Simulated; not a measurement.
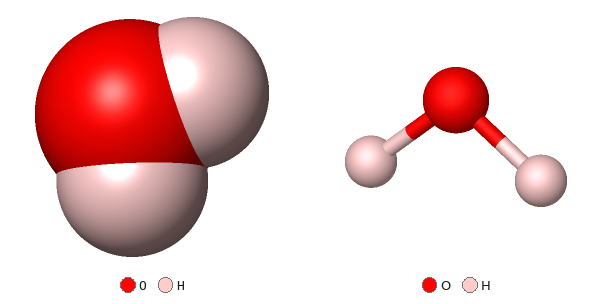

The same structure drawn twice, from different directions.

The geometry was computed by an optimisation with PBE0-D4/def2-TZVP.

Count the atoms of each element.

Answer. H2O, 3 atoms: 2 hydrogen and 1 oxygen.

Which point group does it belong to?

Answer. C2v.

Count the bonded pairs by element.

Answer. 2 O–H. Sticks follow a distance rule.

More results for the same structure follow; atom numbers are the same in all pictures, views and colours differ.

Shape

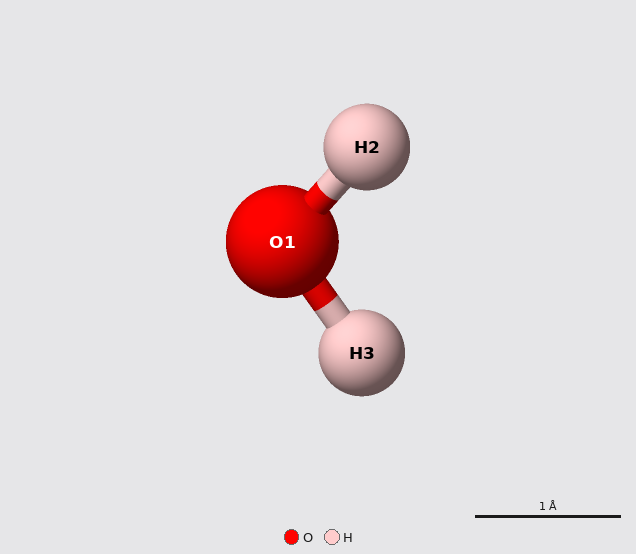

Numbered structure.

List the bonds and their lengths.

```csv
bond,length (Å)
O1–H2,0.960
O1–H3,0.960
```

Vibrations

Harmonic vibrations computed with RKS PBE0-D4/def2-TZVP at a stationary point of the same level.

List the wavenumbers.

Answer. 3 modes: 1623, 3852, 3959 cm⁻¹.

Charges

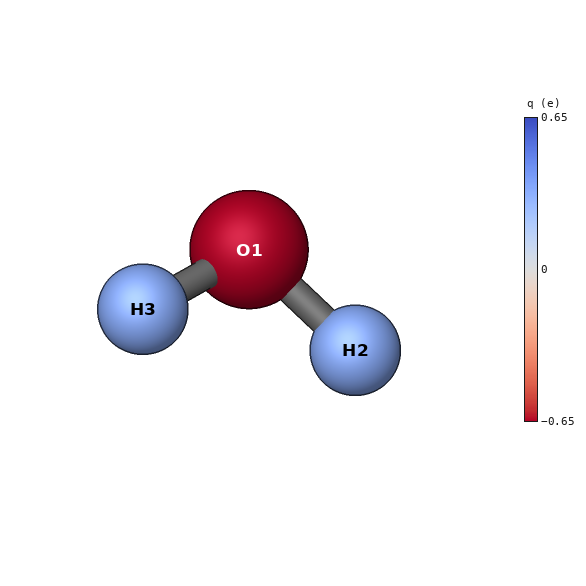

Atoms are coloured by their Mulliken charges. Properties computed with RKS PBE0-D4/def2-TZVP.

List the Mulliken charges.

```tsv
atom	value (e)
O1	−0.65
H2	0.32
H3	0.32
```

Dipole moment

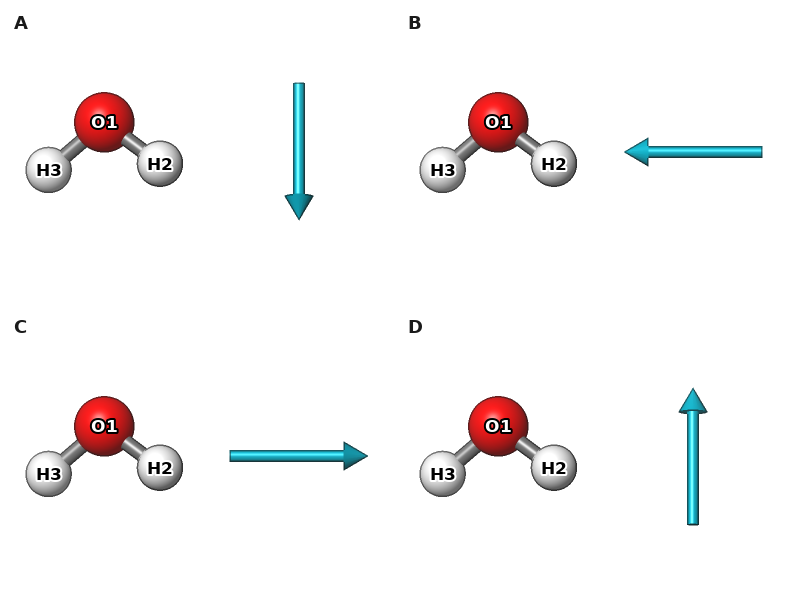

The same molecule four times, each with an arrow. Level of theory: RKS PBE0-D4/def2-TZVP.

Which arrow points along the dipole moment, from the negative to the positive end?

Answer. A. The dipole moment is 2.07 D; it points from the side of O1 to the side of H2, H3 (the outermost atoms at the two ends).

Mulliken values depend strongly on the basis set and can even reverse the polarity of a bond.

Wall-clock times with 3 atoms in the input: PBE0-D4/def2-TZVP relaxation, 2.3 s; PBE0-D4/def2-TZVP vibrational analysis, 2.3 s. They ran on 4 threads of Intel Xeon at 2.5 GHz. Launch command: `dft run in.yaml --threads 4 --pin off --events-out ev --progress --plain --max-ram 9574MiB`. This isn't a like-for-like benchmark. The hosts were shared, so the times are rough. The program was a development build.
